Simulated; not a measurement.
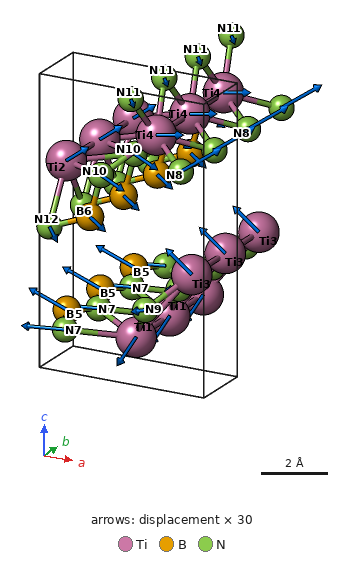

This is a relaxation of crystalline Ti₂BN₃ (a generated structure, set up in Pm) (coarse preliminary run). The starting structure is drawn; blue arrows show the displacements (the part carried along by the change of the cell is left out), 30 times their true length.

The picture is a ball-and-stick view of the cell of the calculation, repeated 1 × 3 × 1 with one cell outlined, seen slightly off an axis.

The calculation used DFT PBE, scalar-relativistic, plane waves, PAW. Settings: plane-wave cutoff 420 eV; k-point mesh 4 × 6 × 2; occupations gaussian; smearing width 0.1 eV; no spin polarisation; cell and atoms relaxed; force threshold 0.04 eV/Å; at most 70 steps.

**What happened in the run?**

After 5 accepted moves (6 points after the start) the energy has fallen by 1.7 meV per atom. The largest force component goes from 0.35 to 0.028 eV/Å. The pressure goes from 0.59 to −0.05 GPa. At 1 point the geometry stayed and the basis and grid were re-selected for the new cell (energy shift of 0.1 meV per atom at most each time). The largest move relative to the cell is that of N8, 0.054 Å along [2 0 1]. Largest moves by element: N 0.054 Å, B 0.047 Å, Ti 0.039 Å. The drawn cell changes as follows: a 5.447 → 5.417 Å (−0.5 %), b 2.738 → 2.742 Å (+0.2 %), c 9.303 → 9.317 Å (+0.1 %), β 94.6° → 95.3°; the volume changes by −0.3 %. Among the contacts that change: Ti2–N12 2.221 → 2.252 Å, Ti2–Ti4 3.173 → 3.143 Å, Ti1–B5 2.376 → 2.404 Å, Ti1–N7 2.294 → 2.317 Å. The space group stays Pm (No. 6). The run took 62 s on 1 thread of Intel(R) Xeon(R) 6975P-C (Granite Rapids) (shared host), peak memory 0.49 GiB.

Limits of the set-up: the k-point mesh is coarse for a cell with partly filled bands.
